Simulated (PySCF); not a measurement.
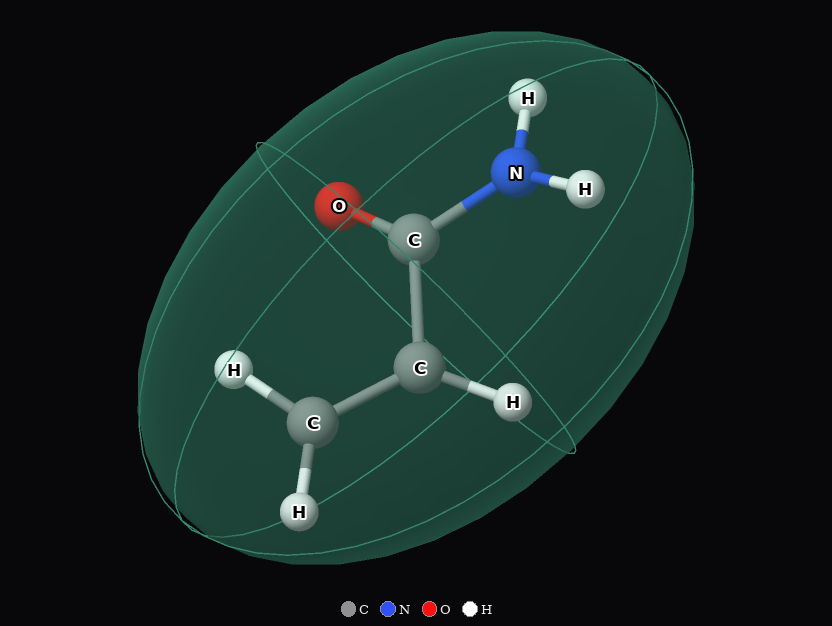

The ellipsoid shows the static dipole polarisability: its half-axes are proportional to the principal values. Geometry: a frame of a GFN2-xTB molecular-dynamics simulation, not a minimum. Computed with PBE0/def2-SVPD (PySCF 2.14.0).

Question. How large and how anisotropic is the polarisability?

Answer. Principal values 33.7, 48.0, 63.6 bohr³; mean 48.4 bohr³ (7.18 Å³); anisotropy 25.9 bohr³, so the longest axis is 1.89 times the shortest.

The TDDFT PBE0/def2-SVPD run behind this (10 atoms in its input) took 8.6 s (wall time) on one thread of Arm Neoverse V1, with a peak memory of 0.58 GiB. The host was shared with other jobs, which can slow a run.
